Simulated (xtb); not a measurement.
**Frequency calculation, with input and output: C₃H₈NSi (part 1 of 2)**

C₃H₈NSi, multiplicity 2, SMILES C=N[Si](C)C, computed with GFN2-xTB (xtb 6.7.1).

The geometry was optimised with GFN2-xTB.

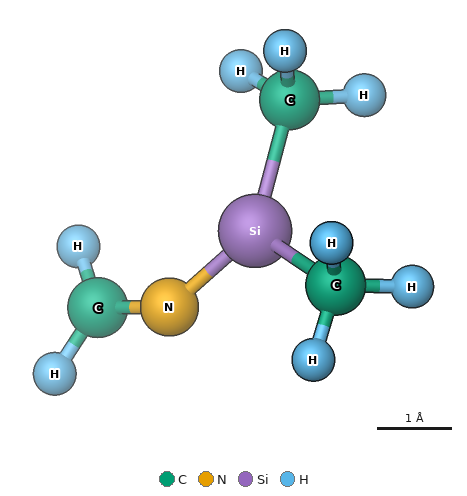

Figure 1. The structure as given in the input (ball-and-stick view, seen at a tilt).

### Input file (coord)
```
$coord
      3.693016176311      3.375995721644     -0.453080735640  c
      2.526620520408      1.268138510453     -0.984698489020  n
     -0.053781605507     -0.243226649501     -0.117578759474  si
     -2.677552945982      0.482730538536      2.233164950515  c
     -0.502818327240     -3.348273439396     -1.815724449585  c
      5.430600450643      3.763276193625     -1.443599581124  h
      3.039813444073      4.757461107790      0.907503176829  h
     -4.518146191368      0.566861145604      1.316458807459  h
     -2.357055395246      2.293976337206      3.149965579877  h
     -2.794451404052     -0.948000007680      3.707888320912  h
      1.038650169878     -3.680581778411     -3.122923599034  h
     -0.567673727838     -4.919146075013     -0.495221628219  h
     -2.257240061343     -3.369249399379     -2.882153593495  h
$end
```

### File detailed.inp
```
$hess
   sccacc=1
$end
```

Launch command:
```bash
xtb coord --uhf 1 --hess --input detailed.inp -P 1 | tee xtb.out
```

### What the program printed
```
* xtb version 6.7.1
   ID    Z sym.   atoms
    1    6 c      1, 4, 5
    2    7 n      2
    3   14 si     3
    4    1 h      6-13

           -------------------------------------------------
          |                Calculation Setup                |
           -------------------------------------------------

          program call               : xtb coord --uhf 1 --hess --input detailed.inp -P 1
          coordinate file            : coord
          omp threads                :                     1

           -------------------------------------------------
          |                 G F N 2 - x T B                 |
           -------------------------------------------------

      * Hamiltonian:
        H0-scaling (s, p, d)           1.850000    2.230000    2.230000
        zeta-weighting                 0.500000
      * Dispersion:
        s8                             2.700000
        a1                             0.520000
        a2                             5.000000
        s9                             5.000000
      * Repulsion:
        kExp                           1.500000    1.000000
        rExp                           1.000000
      * Coulomb:
        alpha                          2.000000
        third order                    shell-resolved
        anisotropic                    true
        a3                             3.000000
        a5                             4.000000
        cn-shift                       1.200000
        cn-exp                         4.000000
        max-rad                        5.000000

          ...................................................
          :                      SETUP                      :
          :.................................................:
          :  # basis functions                  34          :
          :  # atomic orbitals                  33          :
          :  # shells                           19          :
          :  # electrons                        29          :
          :  max. iterations                   250          :
          :  Hamiltonian                  GFN2-xTB          :
          :  restarted?                      false          :
          :  GBSA solvation                  false          :
          :  PC potential                    false          :
          :  electronic temp.          300.0000000     K    :
          :  accuracy                    1.0000000          :
          :  -> integral cutoff          0.2500000E+02      :
          :  -> integral neglect         0.1000000E-07      :
          :  -> SCF convergence          0.1000000E-05 Eh   :
          :  -> wf. convergence          0.1000000E-03 e    :
          :  Broyden damping             0.4000000          :
          :  net charge                          0          :
          :  unpaired electrons                  1          :
          ...................................................

 iter      E             dE          RMSdq      gap      omega  full diag
   1    -15.2711768 -0.152712E+02  0.450E+00    2.14       0.0  T
   2    -15.2768721 -0.569534E-02  0.336E+00    1.94       1.0  T
   3    -15.2290599  0.478122E-01  0.279E+00    2.52       1.0  T
   4    -15.2994653 -0.704054E-01  0.989E-01    2.06       1.0  T
   5    -15.3017313 -0.226599E-02  0.497E-01    2.01       1.0  T
   6    -15.3015167  0.214585E-03  0.374E-01    2.02       1.0  T
   7    -15.3020366 -0.519952E-03  0.136E-01    2.04       1.0  T
   8    -15.3021264 -0.897393E-04  0.635E-02    2.03       1.0  T
   9    -15.3021403 -0.138973E-04  0.335E-02    2.03       1.0  T
  10    -15.3021420 -0.175171E-05  0.124E-02    2.03       2.2  T
  11    -15.3021420  0.243933E-08  0.472E-03    2.03       5.9  T
  12    -15.3021420 -0.175002E-07  0.406E-03    2.03       6.8  T
  13    -15.3021422 -0.113903E-06  0.167E-03    2.03      16.6  T
  14    -15.3021422 -0.223217E-07  0.664E-04    2.03      41.7  T
  15    -15.3021422 -0.445301E-08  0.982E-05    2.03     282.4  T

   *** convergence criteria satisfied after 15 iterations ***

         #    Occupation            Energy/Eh            Energy/eV
      -------------------------------------------------------------
         1        2.0000           -0.7140418             -19.4301
       ...           ...                  ...                  ...
         9        2.0000           -0.4684164             -12.7463
        10        2.0000           -0.4670677             -12.7096
        11        2.0000           -0.4415523             -12.0153
        12        2.0000           -0.4331085             -11.7855
        13        2.0000           -0.4035870             -10.9822
        14        2.0000           -0.3549764              -9.6594
        15        1.0000           -0.2685146              -7.3067 (HOMO)
        16                         -0.1940232              -5.2796 (LUMO)
        17                         -0.1555884              -4.2338
        18                         -0.0965840              -2.6282
        19                         -0.0776065              -2.1118
        20                         -0.0337423              -0.9182
       ...                                ...                  ...
        33                          0.8448303              22.9890
      -------------------------------------------------------------
                  HL-Gap            0.0744914 Eh            2.0270 eV
             Fermi-level           -0.2715072 Eh           -7.3881 eV

 SCC (total)                   0 d,  0 h,  0 min,  0.022 sec
 SCC setup                      ...        0 min,  0.000 sec (  0.805%)
 Dispersion                     ...        0 min,  0.000 sec (  0.561%)
 classical contributions        ...        0 min,  0.000 sec (  0.149%)
 integral evaluation            ...        0 min,  0.003 sec ( 11.669%)
 iterations                     ...        0 min,  0.014 sec ( 61.178%)
 molecular gradient             ...        0 min,  0.005 sec ( 24.375%)
 printout                       ...        0 min,  0.000 sec (  1.102%)

         :::::::::::::::::::::::::::::::::::::::::::::::::::::
         ::                     SUMMARY                     ::
         :::::::::::::::::::::::::::::::::::::::::::::::::::::
         :: total energy             -15.076162766047 Eh    ::
         :: gradient norm              0.000064811396 Eh/a0 ::
         :: HOMO-LUMO gap              2.027014336807 eV    ::
         ::.................................................::
         :: SCC energy               -15.302124472108 Eh    ::
         :: -> isotropic ES            0.020388236848 Eh    ::
         :: -> anisotropic ES          0.006941680148 Eh    ::
         :: -> anisotropic XC          0.007026041134 Eh    ::
         :: -> dispersion             -0.007415053076 Eh    ::
         :: repulsion energy           0.225961706061 Eh    ::
         :: add. restraining           0.000000000000 Eh    ::
         :: total charge               0.000000000000 e     ::
         :::::::::::::::::::::::::::::::::::::::::::::::::::::

           -------------------------------------------------
          |                Numerical Hessian                |
           -------------------------------------------------
step length          :   0.00500
SCC accuracy         :   1.00000
Hessian scale factor :   1.00000
frozen atoms in %    :   0.00000    0
RMS gradient         :   0.00006
estimated CPU  time      0.02 min

writing file <hessian>.

 projected vibrational frequencies (cm⁻¹)
eigval :       -0.00    -0.00    -0.00    -0.00     0.00     0.00
eigval :       60.19    69.99   108.24   127.12   177.93   200.92
eigval :      319.24   367.14   643.39   679.35   772.54   787.46
eigval :      825.57   841.14   842.39   987.67  1102.37  1368.68
eigval :     1373.87  1424.90  1468.51  1475.57  1477.35  1485.00
eigval :     1491.00  2994.17  3004.64  3009.83  3026.78  3031.82
eigval :     3035.93  3068.04  3073.16
           -------------------------------------------------
          |                Property Printout                |
           -------------------------------------------------

    * Orbital Energies and Occupations

         #    Occupation            Energy/Eh            Energy/eV
      -------------------------------------------------------------
         1        2.0000           -0.7140415             -19.4301
       ...           ...                  ...                  ...
         3        2.0000           -0.5776828             -15.7195
         4        2.0000           -0.5564810             -15.1426
         5        2.0000           -0.5106576             -13.8957
         6        2.0000           -0.4780435             -13.0082
         7        2.0000           -0.4758037             -12.9473
         8        2.0000           -0.4723132             -12.8523
         9        2.0000           -0.4684164             -12.7463
        10        2.0000           -0.4670676             -12.7096
        11        2.0000           -0.4415526             -12.0153
        12        2.0000           -0.4331093             -11.7855
        13        2.0000           -0.4035868             -10.9822
        14        2.0000           -0.3549768              -9.6594
        15        1.0000           -0.2685148              -7.3067 (HOMO)
        16                         -0.1940232              -5.2796 (LUMO)
        17                         -0.1555884              -4.2338
        18                         -0.0965835              -2.6282
        19                         -0.0776061              -2.1118
        20                         -0.0337421              -0.9182
        21                          0.0454777               1.2375
        22                          0.1675165               4.5584
        23                          0.1890265               5.1437
        24                          0.1972688               5.3680
        25                          0.2129071               5.7935
        26                          0.2164478               5.8898
       ...                                ...                  ...
        33                          0.8448304              22.9890
      -------------------------------------------------------------
                  HL-Gap            0.0744916 Eh            2.0270 eV
             Fermi-level           -0.2715074 Eh           -7.3881 eV

     #   Z          covCN         q      C6AA      α(0)
     1   6 c        2.804    -0.031    28.765     8.787
     2   7 n        1.732    -0.256    27.433     7.750
     3  14 si       2.615     0.434   178.161    29.303
     4   6 c        3.648    -0.186    24.515     7.114
     5   6 c        3.652    -0.186    24.513     7.111
     6   1 h        0.926     0.033     2.539     2.492
     7   1 h        0.925    -0.002     3.084     2.746
     8   1 h        0.925     0.041     2.434     2.440
     9   1 h        0.925     0.033     2.549     2.497
    10   1 h        0.925     0.041     2.435     2.440
    11   1 h        0.925     0.040     2.450     2.448
    12   1 h        0.925     0.019     2.742     2.589
    13   1 h        0.925     0.019     2.742     2.589

 Mol. C6AA /au·bohr⁶  :       2137.742561
 Mol. C8AA /au·bohr⁸  :      68011.326440
 Mol. α(0) /au        :         80.305507

Wiberg/Mayer (AO) data.
largest (>0.10) Wiberg bond orders for each atom

 ---------------------------------------------------------------------------
     #   Z sym  total        # sym  WBO       # sym  WBO       # sym  WBO
```

The xtb run behind this (13 atoms in its input) took 1.6 s of wall time on one thread of Intel Xeon at 2.5 GHz (Skylake/Cascade Lake). The host was shared, so the time is rough.
